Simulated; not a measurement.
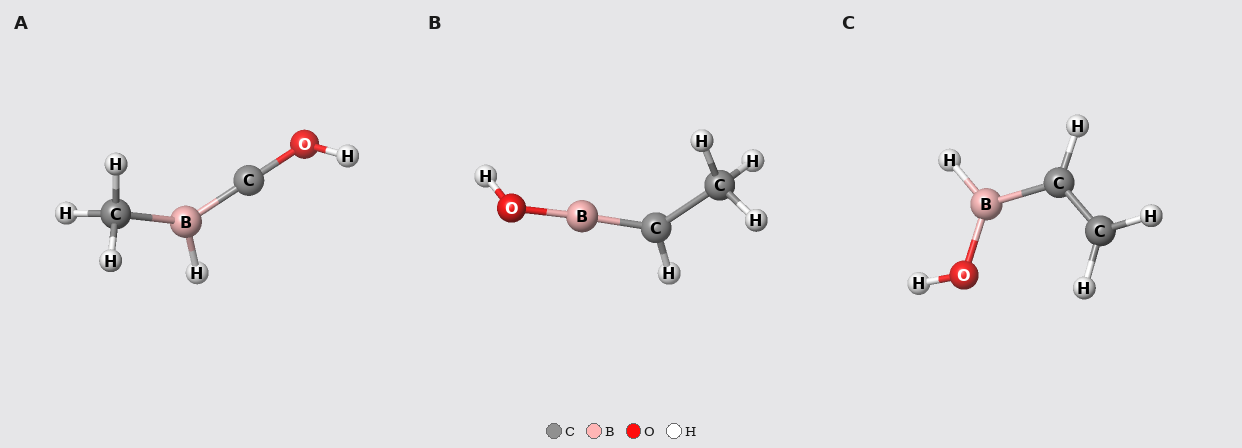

3 stationary structures of one formula. Geometries: PBE0-D4/def2-TZVP. Electronic energies: RHF-CCSD(T) (frozen core)/def2-TZVPP, without zero-point energy. No frequency run is at hand to confirm each as a minimum. Each is one conformer, not always the lowest.

> Which structure is the most stable?

C is lowest; B lies 1.041 eV above it, A lies 3.300 eV above it.

Timing: 3 timed runs behind this (CCSD(T)/def2-TZVPP; inputs of 9 atoms) needed 35 to 39 s of wall time each, on 2 threads of Intel Xeon Platinum 8223CL. The hosts were shared, so the times are rough. The program was a development build.
